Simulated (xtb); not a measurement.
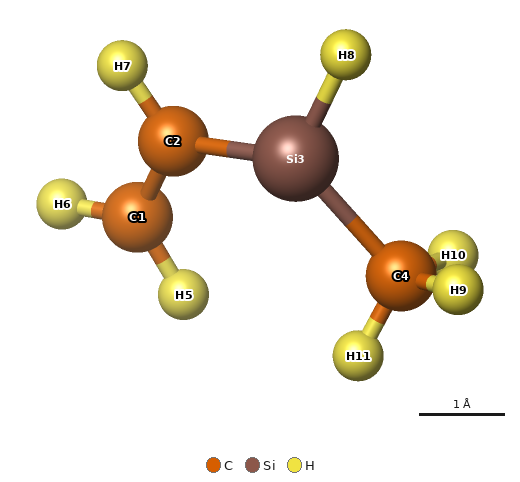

Fig. 1: The structure as given in the input (ball-and-stick view, seen at a tilt; atoms are numbered from 1 in the order of the input).

**C₃H₇Si: energy and gradient calculation**

System: C₃H₇Si, multiplicity 2, SMILES C=C[SiH]C.
Method: GFN0-xTB (xtb 6.7.1).

The geometry was optimised with GFN2-xTB.

Input (input.xyz):
```
11

C     -0.15334700     1.82950400    -0.59116400
C     -0.34851400     0.65743300    -1.21593600
Si     0.06731400    -1.00272700    -0.54364500
C      0.44571400    -1.16242000     1.30487200
H      0.20680300     1.88098500     0.42281200
H     -0.36348900     2.77376900    -1.06576100
H     -0.70595500     0.68601000    -2.23897100
H     -0.64793000    -2.13604500    -1.11868300
H      0.88653200    -2.12862900     1.53695400
H     -0.46201800    -1.06166600     1.89803700
H      1.14029100    -0.39331400     1.63218500
```

Run on 1 thread of Arm Neoverse V1, 24 GiB of memory available, shared host.

Launch command:
```bash
xtb input.xyz --gfn 0 --grad --uhf 1 > xtb.out
```

Log:
```
* xtb version 6.7.1
   ID    Z sym.   atoms
    1    6 C      1, 2, 4
    2   14 Si     3
    3    1 H      5-11

           -------------------------------------------------
          |                Calculation Setup                |
           -------------------------------------------------

          program call               : xtb input.xyz --gfn 0 --grad --uhf 1
          coordinate file            : input.xyz
          omp threads                :                     1

           -------------------------------------------------
          |                 G F N 0 - x T B                 |
           -------------------------------------------------

      * Hamiltonian:
        H0-scaling (s, p, d)           2.000000    2.486800    2.270000
        zeta-weighting                 1.000000
      * Dispersion:
        s8                             2.850000
        a1                             0.800000
        a2                             4.600000
        s9                             0.000000
      * Repulsion:
        kExp                           1.500000
        rExp                           1.000000
      * Coulomb:
        alpha                          0.000000
        third order                    atomic
        anisotropic                    false
      * Polar bond correction:
        rad-shift                      0.053700
        strength                      -0.012900
        en-exp                         3.484700
        en-scale                       0.509700

          ...................................................
          :                      SETUP                      :
          :.................................................:
          :  # basis functions                  36          :
          :  # atomic orbitals                  35          :
          :  # shells                           23          :
          :  # electrons                        23          :
          :  electronic temp.          300.0000000     K    :
          :  accuracy                    1.0000000          :
          :  -> integral cutoff          0.2500000E+02      :
          :  -> integral neglect         0.1000000E-07      :
          ...................................................
  Checking positiv definite overlap ...  done.

         #    Occupation            Energy/Eh            Energy/eV
      -------------------------------------------------------------
         1        2.0000           -0.6378674             -17.3573
       ...           ...                  ...                  ...
         6        2.0000           -0.5268228             -14.3356
         7        2.0000           -0.5266060             -14.3297
         8        2.0000           -0.5092924             -13.8586
         9        2.0000           -0.4562135             -12.4142
        10        2.0000           -0.4505238             -12.2594
        11        2.0000           -0.4404298             -11.9847
        12        1.0000           -0.3200341              -8.7086 (HOMO)
        13                         -0.2673008              -7.2736 (LUMO)
        14                         -0.2040009              -5.5511
        15                         -0.1908084              -5.1922
        16                         -0.1863200              -5.0700
        17                         -0.1404742              -3.8225
       ...                                ...                  ...
        35                          0.9077629              24.7015
      -------------------------------------------------------------
                  HL-Gap            0.0527333 Eh            1.4349 eV
             Fermi-level            0.0000000 Eh            0.0000 eV

 EHT (total)                   0 d,  0 h,  0 min,  0.002 sec
 EHT setup                      ...        0 min,  0.000 sec (  2.208%)
 Coordination number            ...        0 min,  0.000 sec (  0.999%)
 EEQ model density              ...        0 min,  0.000 sec (  1.513%)
 D4 Dispersion                  ...        0 min,  0.000 sec (  4.627%)
 Integral evaluation            ...        0 min,  0.001 sec ( 26.325%)
 Cholesky factorization         ...        0 min,  0.000 sec (  2.041%)
 Zeroth order Hamiltonian       ...        0 min,  0.000 sec ( 14.726%)
 Gradient calculation           ...        0 min,  0.001 sec ( 41.742%)

         :::::::::::::::::::::::::::::::::::::::::::::::::::::
         ::                     SUMMARY                     ::
         :::::::::::::::::::::::::::::::::::::::::::::::::::::
         :: total energy             -11.947336938074 Eh    ::
         :: gradient norm              0.027918631961 Eh/a0 ::
         :: HOMO-LUMO gap              1.434946329412 eV    ::
         ::.................................................::
         :: H0 energy                -12.084877048063 Eh    ::
         :: repulsion energy           0.205027887235 Eh    ::
         :: electrostat energy        -0.064838261569 Eh    ::
         :: -> Gsolv                   0.000000000000 Eh    ::
         ::    -> Gsasa                0.000000000000 Eh    ::
         ::    -> Gshift               0.000000000000 Eh    ::
         :: dispersion energy         -0.002649515677 Eh    ::
         :: short-range corr.          0.000000000000 Eh    ::
         :: add. restraining           0.000000000000 Eh    ::
         :: total charge               0.000000000000 e     ::
         :::::::::::::::::::::::::::::::::::::::::::::::::::::

           -------------------------------------------------
          |                Property Printout                |
           -------------------------------------------------

    * Orbital Energies and Occupations

         #    Occupation            Energy/Eh            Energy/eV
      -------------------------------------------------------------
         1        2.0000           -0.6378674             -17.3573
         2        2.0000           -0.6252621             -17.0142
         3        2.0000           -0.5995164             -16.3137
         4        2.0000           -0.5685166             -15.4701
         5        2.0000           -0.5413705             -14.7314
         6        2.0000           -0.5268228             -14.3356
         7        2.0000           -0.5266060             -14.3297
         8        2.0000           -0.5092924             -13.8586
         9        2.0000           -0.4562135             -12.4142
        10        2.0000           -0.4505238             -12.2594
        11        2.0000           -0.4404298             -11.9847
        12        1.0000           -0.3200341              -8.7086 (HOMO)
        13                         -0.2673008              -7.2736 (LUMO)
        14                         -0.2040009              -5.5511
        15                         -0.1908084              -5.1922
        16                         -0.1863200              -5.0700
        17                         -0.1404742              -3.8225
        18                         -0.1369578              -3.7268
        19                         -0.1173386              -3.1929
        20                         -0.1023675              -2.7856
        21                         -0.0922842              -2.5112
        22                         -0.0739435              -2.0121
        23                         -0.0663951              -1.8067
       ...                                ...                  ...
        35                          0.9077629              24.7015
      -------------------------------------------------------------
                  HL-Gap            0.0527333 Eh            1.4349 eV
             Fermi-level            0.0000000 Eh            0.0000 eV

     #   Z          covCN         q      C6AA      α(0)
     1   6          2.852    -0.255    36.802     9.911
     2   6          2.787    -0.374    40.953    10.449
     3  14          2.696     0.550   196.735    30.071
     4   6          3.650    -0.711    44.233     9.658
     5   1          0.926     0.122     1.600     1.978
     6   1          0.926     0.124     1.582     1.967
     7   1          0.925     0.142     1.447     1.881
     8   1          0.920    -0.126     6.585     4.013
     9   1          0.925     0.170     1.264     1.758
    10   1          0.925     0.180     1.207     1.718
    11   1          0.925     0.178     1.219     1.727

 Mol. C6AA /au·bohr⁶  :       1795.354102
 Mol. C8AA /au·bohr⁸  :      63633.718654
 Mol. α(0) /au        :         75.131677

Wiberg/Mayer (AO) data.
largest (>0.10) Wiberg bond orders for each atom

 ---------------------------------------------------------------------------
     #   Z sym  total        # sym  WBO       # sym  WBO       # sym  WBO
 ---------------------------------------------------------------------------
     1   6      3.966 --     2      1.795     5      0.976     6      0.976
                             3      0.215
     2   6      3.930 --     1      1.795     3      1.134     7      0.955
     3  14      3.422 --     2      1.134     4      1.015     8      0.905
                             1      0.215
     4   6      3.927 --     3      1.015     9      0.953    11      0.953
                            10      0.950
     5   1      0.988 --     1      0.976
     6   1      0.989 --     1      0.976
     7   1      0.992 --     2      0.955
     8   1      0.958 --     3      0.905
     9   1      0.985 --     4      0.953
    10   1      0.984 --     4      0.950
    11   1      0.985 --     4      0.953
 ---------------------------------------------------------------------------

Topologies differ in total number of bonds
Writing topology from bond orders to xtbtopo.mol

 dipole moment from electron density (au)
     X       Y       Z
   0.4079  -0.5476   0.2459  total (Debye):    1.845

           -------------------------------------------------
          | TOTAL ENERGY              -11.947336938074 Eh   |
          | GRADIENT NORM               0.027918631961 Eh/α |
          | HOMO-LUMO GAP               1.434946329412 eV   |
           -------------------------------------------------

------------------------------------------------------------------------
------------------------------------------------------------------------
 total:
 *  cpu-time:     0 d,  0 h,  0 min,  0.010 sec
 * ratio c/w:     1.000 speedup
 SCF:
 *  cpu-time:     0 d,  0 h,  0 min,  0.002 sec
 * ratio c/w:     0.999 speedup
```

Standard error:
```
normal termination of xtb
```

Key numbers:

| quantity | value |
| --- | --- |
| outcome | converged |
| electrons treated | 23 |
| total energy | −11.947337 hartree |
| dispersion energy | −0.002650 hartree |
| basis functions | 36 |
| largest force | 0.854 eV/Å |
| dipole moment | 1.84 D |
| peak memory | 0.073 GiB |
